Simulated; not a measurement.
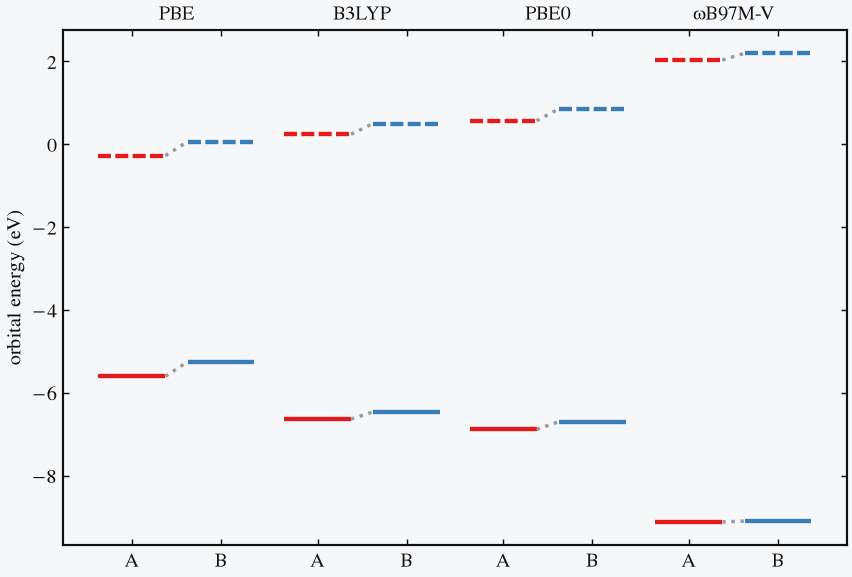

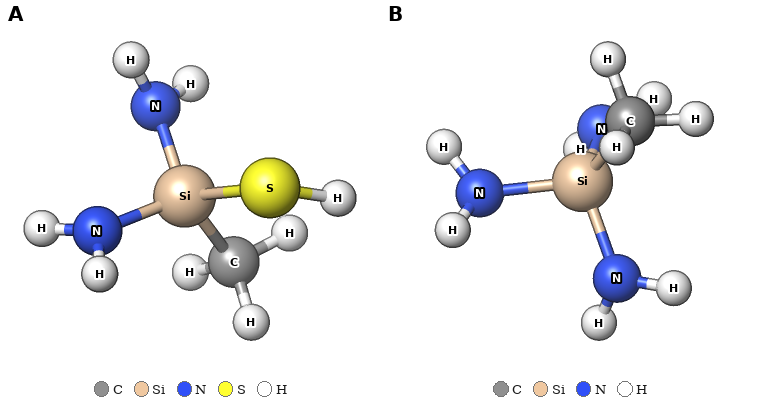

One change: A, CH₈N₂SSi (SMILES C[Si](N)(N)S), becomes B, CH₉N₃Si (SMILES C[Si](N)(N)N). SH on Si is replaced by NH₂. HOMO (solid) and LUMO (dashed) computed in def2-TZVPP at PBE0-D4/def2-TZVP geometries, both minima by their frequencies, gas phase. Empty levels above zero depend strongly on the basis.

### What does the change do to HOMO and LUMO?

PBE: the HOMO rises by 0.35 eV, the LUMO rises by 0.34 eV, and the separation goes from 5.33 to 5.32 eV. B3LYP: the HOMO rises by 0.18 eV, the LUMO rises by 0.26 eV, and the separation goes from 6.88 to 6.96 eV. PBE0: the HOMO rises by 0.19 eV, the LUMO rises by 0.29 eV, and the separation goes from 7.45 to 7.56 eV. ωB97M-V: the HOMO rises by 0.02 eV, the LUMO rises by 0.16 eV, and the separation goes from 11.15 to 11.30 eV.

### Do the functionals agree on the effect?

They agree on the direction for both levels; the HOMO shift lies between 0.02 and 0.35 eV and the LUMO shift between 0.16 and 0.34 eV, while the separations themselves differ by up to 6.0 eV between functionals.
